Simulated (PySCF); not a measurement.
# NMR shielding calculation, with input and output: C$_{2}$H$_{7}$NSi$_{2}$

C$_{2}$H$_{7}$NSi$_{2}$, SMILES C#C[SiH2]N[SiH3], computed with GIAO PBE0/6-31G* NMR shielding, non-relativistic, gas phase (PySCF 2.14.0).

The geometry comes from this level: GFN2-xTB. It belongs to a series of runs on one base structure; here: PBE0/6-31G*; conv 1e-11. Figures and captions count atoms from 1; the log counts them from 0 in places.

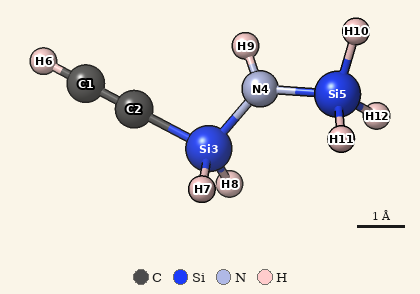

The structure as given in the input (ball-and-stick view, seen at a tilt; atoms are numbered from 1 in the order of the input). Bond lengths as drawn: C–C 1.20 Å, C–H 1.05 Å, C–Si 1.85 Å, H–N 1.01 Å, H–Si 1.46 to 1.47 Å and N–Si 1.73 Å.

Summary

- outcome: converged
- total energy: −713.670313 hartree
- HOMO: −7.20 eV
- LUMO: −0.03 eV
- dipole moment: 1.08 D
- isotropic shielding, C: 105.8 to 119.7 ppm
- isotropic shielding, Si: 445.2 to 450.3 ppm
- isotropic shielding, N: 272.4 ppm
- isotropic shielding, H: 27.1 to 33.2 ppm
- hardware: 1 CPU thread, shared host
- wall time: 6.9 s
- peak memory: 0.5 GiB

Notes

Settings chosen away from the usual ones: PBE0/6-31G*; conv 1e-11.

The input
```
{"job": {"kind": "nmr", "xc": "PBE0", "basis": "6-31G*", "pop": false, "scf": {"conv": 1e-11}}, "charge": 0, "multiplicity": 1}
C      3.009464    -0.824624     1.223404
C      2.101167    -0.638865     0.458775
Si     0.698961    -0.361427    -0.718542
N     -0.591031     0.263436     0.258650
Si    -2.177092     0.744139    -0.235850
H      3.805034    -0.984617     1.893874
H      1.061748     0.640905    -1.724680
H      0.337368    -1.642225    -1.343281
H     -0.459448     0.163037     1.251830
H     -2.783744     1.384428     0.930691
H     -2.025732     1.667638    -1.359885
H     -2.975497    -0.412511    -0.661014
```

The first line tells a small driver script what to run in PySCF; the rest is the geometry in Å.

Launched with:
```bash
OMP_NUM_THREADS=1 python <driver script> task.json out
```

Output
```
final grid: 94864 points
cycle   1  E = -713.6086178383  dE =  3.207e-01  |g| = 5.081e-01  |ddm| = 3.183e+00
cycle   2  E = -713.5706013002  dE =  3.802e-02  |g| = 6.432e-01  |ddm| = 1.034e+00
cycle   3  E = -713.6669338376  dE = -9.633e-02  |g| = 1.132e-01  |ddm| = 6.230e-01
cycle   4  E = -713.6697000341  dE = -2.766e-03  |g| = 4.760e-02  |ddm| = 1.246e-01
cycle   5  E = -713.6702004790  dE = -5.004e-04  |g| = 2.096e-02  |ddm| = 4.884e-02
cycle   6  E = -713.6703124160  dE = -1.119e-04  |g| = 1.840e-03  |ddm| = 1.772e-02
cycle   7  E = -713.6703134679  dE = -1.052e-06  |g| = 2.607e-04  |ddm| = 2.533e-03
cycle   8  E = -713.6703134877  dE = -1.972e-08  |g| = 3.829e-05  |ddm| = 3.393e-04
cycle   9  E = -713.6703134881  dE = -4.804e-10  |g| = 8.895e-06  |ddm| = 6.591e-05
cycle  10  E = -713.6703134882  dE = -2.831e-11  |g| = 1.097e-06  |ddm| = 1.442e-05
cycle  11  E = -713.6703134882  dE = -1.819e-12  |g| = 1.943e-07  |ddm| = 2.103e-06
converged SCF energy = -713.6703134882

GIAO shielding tensors (ppm)
atom      isotropic    diamagn.    paramagn.     s11        s22        s33       span
  0 C      105.769     270.750    -164.981     29.588     34.143    253.576    223.988
  1 C      119.656     257.849    -138.193     30.405     40.756    287.807    257.402
  2 Si     450.295     883.778    -433.483    414.219    443.413    493.253     79.034
  3 N      272.396     322.423     -50.027    241.530    272.665    302.995     61.465
  4 Si     445.176     882.011    -436.835    407.655    429.632    498.240     90.585
  5 H       30.542      30.331       0.211     25.890     25.959     39.779     13.889
  6 H       27.090      30.088      -2.998     23.741     25.452     32.078      8.337
  7 H       27.087      29.898      -2.810     23.434     25.542     32.286      8.851
  8 H       33.232      32.464       0.767     23.607     31.446     44.642     21.035
  9 H       27.480      29.513      -2.033     24.010     25.782     32.649      8.639
 10 H       27.385      29.847      -2.462     23.830     25.863     32.463      8.633
 11 H       27.371      29.493      -2.122     23.457     25.712     32.945      9.488
```

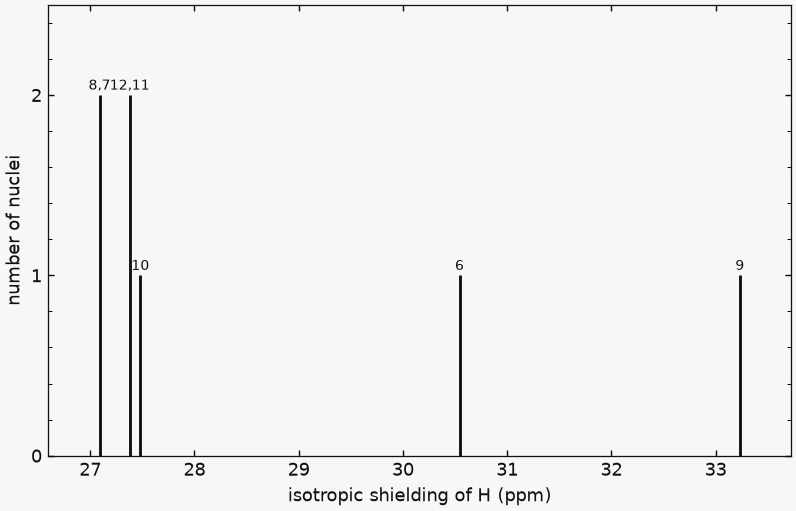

Isotropic shieldings of the hydrogen nuclei in this fixed geometry, labelled by atom number; shielding grows to the right, so chemical shift grows to the left. The least shielded is H8 (27.1 ppm), the most shielded H9 (33.2 ppm).

Hardware: one thread of Arm Neoverse V1. The machine was shared with other jobs.
